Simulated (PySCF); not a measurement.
```xyz
18

C     3.2965    0.2008   -0.8062
C     2.1510   -0.0396   -1.0793
Si    0.3928   -0.4171   -1.5387
C    -0.6363   -0.0661    0.0517
Si   -0.5833    1.7552    0.6229
Si   -0.2105   -1.2246    1.5099
C    -1.9793   -0.3723   -0.4082
O    -2.1992   -0.7497   -1.5408
H     4.2983    0.4133   -0.5622
H     0.0082    0.4964   -2.6127
H     0.3180   -1.8322   -1.8973
H    -1.5771    1.9600    1.6821
H     0.7566    2.0454    1.1262
H    -0.9059    2.6364   -0.5007
H     1.1373   -0.9040    1.9723
H    -1.1820   -1.0238    2.5905
H    -0.2798   -2.6194    1.0701
H    -2.8140   -0.2523    0.3089
```

Geometry: GFN2-xTB.

Computed with PySCF, PBE0/pcSseg-1, SCF density, gas phase, non-relativistic.

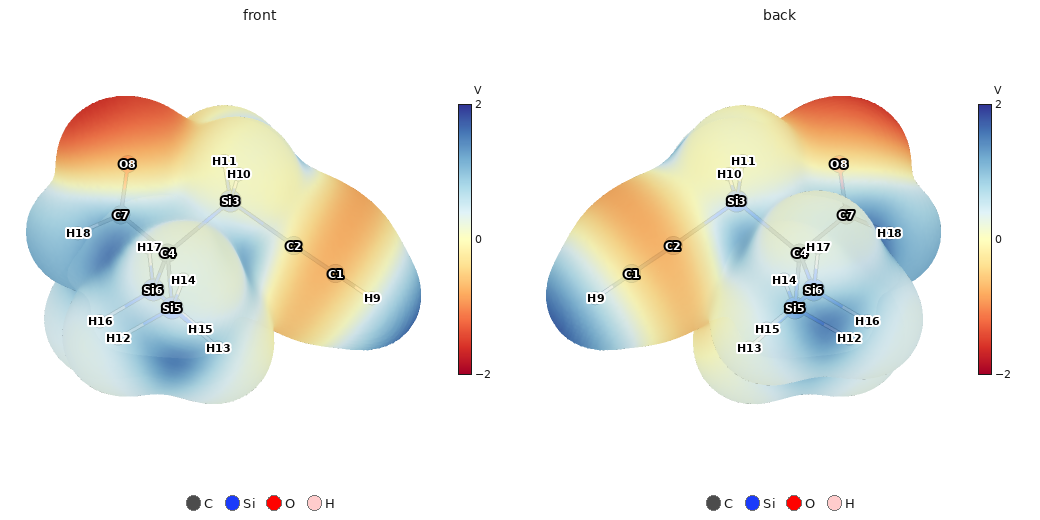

C$_{4}$H$_{10}$OSi$_{3}$. The electrostatic potential painted on the density surface at 0.002 e/bohr³, seen from the front and from behind; red is negative and blue positive.

**Which sites attract a positive test charge, and which a negative one?**

A positive charge is drawn to the negative regions and a negative charge to the positive ones. The most negative region (about −1.5 V) lies over O8, the most positive (about +1.6 V) over H9. O8 is a likely acceptor of a hydrogen bond.

**How polar is the molecule by this calculation?**

Its dipole moment is 2.66 D.

Timing: the PBE0/pcSseg-1 NMR shielding run behind this (18 atoms in its input) took 94 s of wall time on one thread of Arm Neoverse N1, with a peak memory of 0.92 GiB. The host was shared with other jobs, which can slow a run.
